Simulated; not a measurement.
C₄N₂NiO₂ (cis-Ni(CN)2(CO)2)

Input file:

```
crystal:
  periodic: [false, false, false]
  atoms:
    - {symbol: Ni, position_ang: [-0.082872, -0.082870, 0.000745]}
    - {symbol: C, position_ang: [1.755894, -0.016626, -0.028061]}
    - {symbol: N, position_ang: [2.917187, -0.067307, -0.047153]}
    - {symbol: C, position_ang: [-0.016676, 1.756079, 0.013875]}
    - {symbol: N, position_ang: [-0.067352, 2.917485, 0.023888]}
    - {symbol: C, position_ang: [-1.899584, 0.112091, 0.030598]}
    - {symbol: O, position_ang: [-3.010927, 0.292075, 0.049112]}
    - {symbol: C, position_ang: [0.112153, -1.899745, -0.015940]}
    - {symbol: O, position_ang: [0.292178, -3.011181, -0.027053]}
basis:
  gaussian: {orbitals: def2-TZVP, initial_orbitals: start.molden}
hamiltonian: {xc: pbe0, dispersion: d4}
scf: {omitted_lower_state_checks: [starts]}
output: {forces: true, orbitals: {seedname: orbitals}}
```

Command:

```sh
dft run in.yaml --threads 4 --pin off --events-out ev --progress --plain --max-ram 8704MiB
```

Geometry: PBE0-D4/def2-SVP; not at a stationary point (largest force 0.9 eV/Å).

Method: RKS PBE0-D4/def2-TZVP.

What can the converged electron density and electron localisation function tell about the bonding?

C–O (1.13 Å): ρ at the midpoint is about 4.3 e/Å³; the ELF peaks at about 0.85 between the atoms; a short, multiple covalent bond.
C–N (1.16 Å): the density is about 3.6 e/Å³ at the midpoint; the ELF peaks at about 0.90 between the atoms: a multiple bond.
C–Ni (1.83 Å): ρ at the midpoint is about 0.88 e/Å³; the ELF peaks at about 0.95 in the valence shell of C, 0.6 Å from its nucleus, and is about 0.25 at the midpoint.

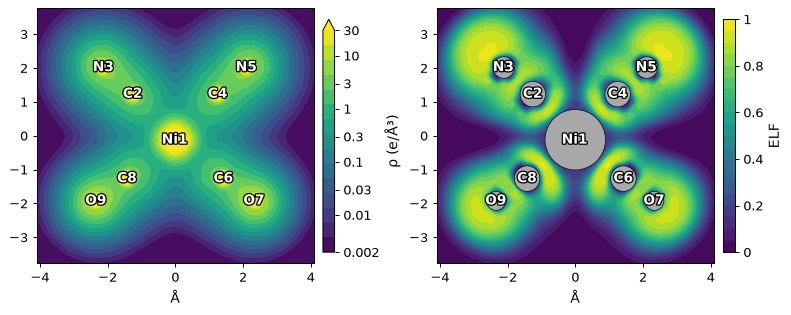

Computed electron density and electron localisation function on the molecular plane, in this order. Grey discs cover the atomic cores in the ELF map. 

The PBE0-D4/def2-TZVP single point behind this (9 atoms in its input) took 18 s of wall time on 4 threads of Arm Neoverse N1. The host was shared, so the time is rough. The program was a development build.
